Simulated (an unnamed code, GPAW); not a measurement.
# The basis that the transmission of a Ge chain with a Pd atom on top of one atom needs, part 3 of 3

Wanted: the zero-bias transmission of a Ge chain with a Pd atom on top of one atom on a ladder of levels, with run times.

GPAW 26.7.0 and the unnamed code; unnamed-code plane waves; Landauer transmission by layers, zero bias (the session's first sound run).

So far, transmission at the Fermi level (one spin): step 2 (plane-wave reference (LDA)) 2.84; step 3 (double-zeta polarised basis, PBE, GPAW) 2.86; step 4 (single-zeta polarised basis, PBE, GPAW) 2.88; step 5 (GPAW, sz: basis = "sz(dzp)", PBE, GPAW) 2.88; step 6 (RPBE in the dzp basis: xc = "RPBE") 2.86.

## 9. Mixing 0.25

Mixing changes the road to self-consistency, not its end. The mixing history changes the road to self-consistency, not its end.

This step: GPAW LCAO, PAW setups; Landauer transmission from Green's functions with principal layers (ASE), zero bias (GPAW 26.7.0).

run.py reads:

```python
import json
import numpy as np
from ase import Atoms
from ase.transport.calculators import TransportCalculator
from gpaw import GPAW, FermiDirac
from gpaw.lcao.tools import get_lcao_hamiltonian
from scipy.linalg import eigh

# The junction with lead layers at both ends, along the third cell vector
device = Atoms(
    ['Ge', 'Ge', 'Ge', 'Ge', 'Ge', 'Ge', 'Pd', 'Ge', 'Ge', 'Ge', 'Ge', 'Ge'],
    positions=[
        [4.50000, 4.50000, 1.17500],
        [4.50000, 4.50000, 3.52500],
        [4.50000, 4.50000, 5.87500],
        [4.50000, 4.50000, 8.22500],
        [4.50000, 4.50000, 10.57500],
        [4.50000, 4.50000, 12.92500],
        [6.80790, 4.50000, 12.92500],
        [4.50000, 4.50000, 15.27500],
        [4.50000, 4.50000, 17.62500],
        [4.50000, 4.50000, 19.97500],
        [4.50000, 4.50000, 22.32500],
        [4.50000, 4.50000, 24.67500]],
    cell=[[9.0, 0.0, 0.0], [0.0, 9.0, 0.0], [0.0, 0.0, 25.85]],
    pbc=True)

# One principal layer of the lead: the first 3 atoms of the device
lead = Atoms(
    ['Ge', 'Ge', 'Ge'],
    positions=[
        [4.50000, 4.50000, 1.17500],
        [4.50000, 4.50000, 3.52500],
        [4.50000, 4.50000, 5.87500]],
    cell=[[9.0, 0.0, 0.0], [0.0, 9.0, 0.0], [0.0, 0.0, 7.05]],
    pbc=True)

settings = dict(mode='lcao', basis='dzp', xc='PBE', h=0.2,
                occupations=FermiDirac(0.1), maxiter=250,
                mixer=dict(beta=0.25, nmaxold=5, weight=100.0),
                convergence=dict(density=0.0001))
energies = np.arange(-2, 2 + 1e-9, 0.05)
eta = 0.0001
n1, n2 = 1, 1
# k and -k transmit alike, so half of the mesh across the current serves
mesh = [(i, j) for i in range(n1) for j in range(n2) if (i, j) <= (-i % n1, -j % n2)]
weights = np.array([1 if (i, j) == (-i % n1, -j % n2) else 2 for i, j in mesh]) / (n1 * n2)

# [... helper functions left out ...]
fermi_lead = ground_state(lead, (1, 1, 16), 'lead.txt')
fermi_device = ground_state(device, (1, 1, 3), 'device.txt')
# [... loop over the mesh left out, but for ...]
        # Shift the lead onto the potential of the device's first layer
        shift = ((H[:, 0, 0] - H0[:, 0, 0]) / S0[0, 0]).real.mean()
# [...]
kT = 8.617333e-5 * 500
bias = [0.1, 0.2, 0.5, 1.0, 1.5, 2.0]
# [... integrals and printing left out ...]
```

Run with:

```
> OMP_NUM_THREADS=1 OPENBLAS_NUM_THREADS=2 python run.py
```

Output:

```text
basis functions: device 170, principal layer 39
Fermi level: lead -3.5427 eV, device -3.3666 eV; lead shifted by -0.0235 eV
largest coupling past the next layer 9.77e-06 eV, largest misfit of the first layer 0.013 eV
  E-E_F (eV)   T (one spin)  [channel counts left out]
    -2.000    5.7682e-01
    -1.950    6.1040e-01
    -1.900    6.2257e-01
    -1.850    6.1264e-01
    -1.800    5.7598e-01
    -1.750    5.0269e-01
    -1.700    3.7855e-01
    -1.650    2.0147e-01
    -1.600    3.6064e-02
    -1.550    1.2230e-02
    -1.500    1.1782e-01
    -1.450    2.0987e-01
    -1.400    2.0452e-01
    -1.350    7.9830e-02
    -1.300    2.2908e-02
    -1.250    4.1929e-01
[...]
1.650    2.8843e+00
     1.700    2.8647e+00
     1.750    2.8387e+00
     1.800    2.8036e+00
     1.850    2.7554e+00
     1.900    2.6882e+00
     1.950    2.5940e+00
     2.000    2.4636e+00
conductance at 500 K: 2.8603 G0 a cell; thermopower -0.8949 uV/K
current from the zero-bias T(E) at 0.1 V: 22.16 uA
current from the zero-bias T(E) at 0.2 V: 44.308 uA
current from the zero-bias T(E) at 0.5 V: 110.55 uA
current from the zero-bias T(E) at 1.0 V: 219.45 uA
current from the zero-bias T(E) at 1.5 V: 323.37 uA
current from the zero-bias T(E) at 2.0 V: 415.13 uA
```

Numbers from this step:

| Quantity | Value |
| --- | --- |
| conductance | 2.860 G₀ |
| largest coupling past the next principal layer | 9.77e-6 eV |
| largest misfit of the first principal layer | 0.01290 eV |
| shift that aligns the lead | -0.02346 eV |
| transmission at the Fermi level (one spin) | 2.862 |

One spin. The transmission, zone mean by energy, zero at the Fermi level:

| energy (eV) | transmission, zone mean |
| --- | --- |
| -2.0000 | 0.577 |
| -1.7500 | 0.503 |
| -1.5000 | 0.118 |
| -1.2500 | 0.419 |
| -1.0000 | 1.64 |
| -0.9500 | 2.24 |
| -0.7500 | 2.06 |
| -0.5000 | 2.63 |
| -0.2500 | 2.79 |
| 0.0000 | 2.86 |
| 0.2500 | 2.90 |
| 0.5000 | 2.92 |
| 0.7500 | 2.94 |
| 1.0000 | 2.95 |
| 1.1000 | 2.95 |
| 1.2500 | 2.94 |
| 1.5000 | 2.92 |
| 1.7500 | 2.84 |
| 2.0000 | 2.46 |

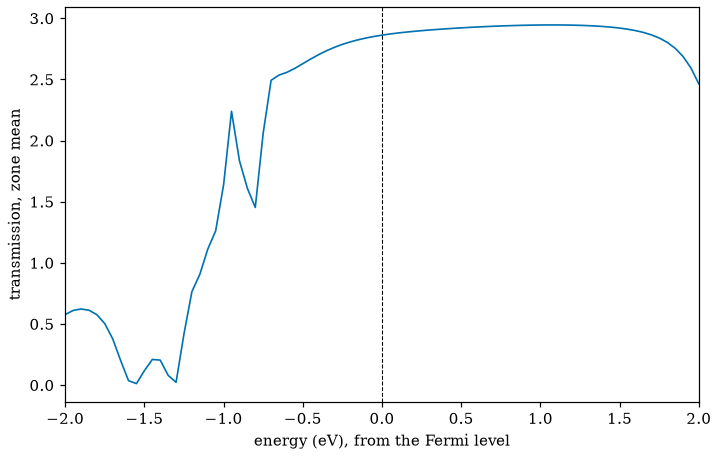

Transmission, zone mean, plotted against energy.

Not self-consistent under bias; the bias window is split evenly. Current through one cell, from the zero-bias transmission against bias:

| bias (V) | current through one cell, from the zero-bias transmission (μA) |
| --- | --- |
| 0.100 | 22.2 |
| 0.200 | 44.3 |
| 0.500 | 111 |
| 1.000 | 219 |
| 1.500 | 323 |
| 2.000 | 415 |

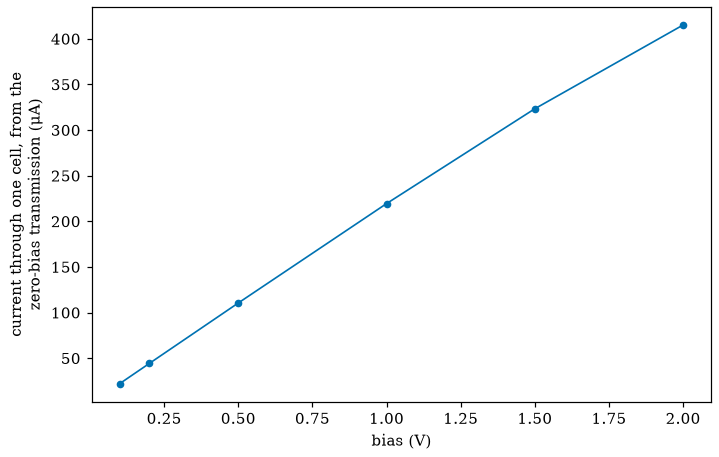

Current through one cell, from the zero-bias transmission against bias.

Table of transmission of the three most open eigenchannels by energy, zero at the Fermi level:

| energy (eV) | channel 1 | channel 2 | channel 3 |
| --- | --- | --- | --- |
| -2.000 | 0.577 | 0 | 0 |
| -1.500 | 0.118 | 1.0e-12 | 0 |
| -1.000 | 0.992 | 0.381 | 0.266 |
| -0.500 | 0.998 | 0.901 | 0.730 |
| 0.000 | 0.999 | 0.937 | 0.927 |
| 0.500 | 0.999 | 0.967 | 0.956 |
| 1.000 | 0.999 | 0.989 | 0.957 |
| 1.500 | 1.000 | 0.997 | 0.924 |
| 2.000 | 1.000 | 0.999 | 0.465 |

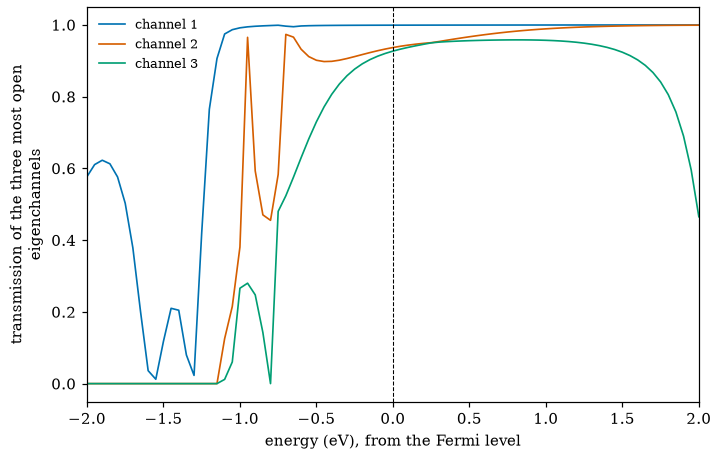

Transmission of the three most open eigenchannels against energy.

The conductance equals that of the dzp run to 0.2 %.

## 10. Results

* conductance: 2.86 G₀
* transmission at the Fermi level, mean of the spins: 2.86
* thermopower: about 0 (under 1.5 μV/K)

In the dzp basis the junction conducts 2.86 G₀ at 500 K, with T = 2.86 a spin at the Fermi level; the sz basis reaches that conductance within 10 %. Plane waves (LDA) give T = 2.84 there. At the Fermi level the three most open eigenchannels pass 1.00, 0.94 and 0.93. Measured against the first run (pw-lda), the nearest curve is that of dzp-RPBE (r.m.s. 0.22) and the farthest that of szp (0.27). Wall time: 191 s (pw-lda), on a shared host. The geometry was built from estimated bond lengths and not relaxed, so the numbers describe this model structure. The run had no spin polarisation, so a magnetic state, which chains and small molecules with open shells often have, wasn't tested. An evenly spaced straight chain is an idealisation: free chains tend to dimerise, zigzag or, where a band edge lies near the Fermi level, turn magnetic. The currents use the zero-bias T(E) throughout, which holds only while the bias is small against the distance to the nearest feature.

[Logs are printed without paths, hosts, clocks, repeated set-up lines and the standing remarks that a program may print on its own settings, such as how far it seeks lower states.]

[Hosts, paths, dates, database ids (printed as entryN), source tags and the programs' standing remarks are cut or masked in the printed files.]
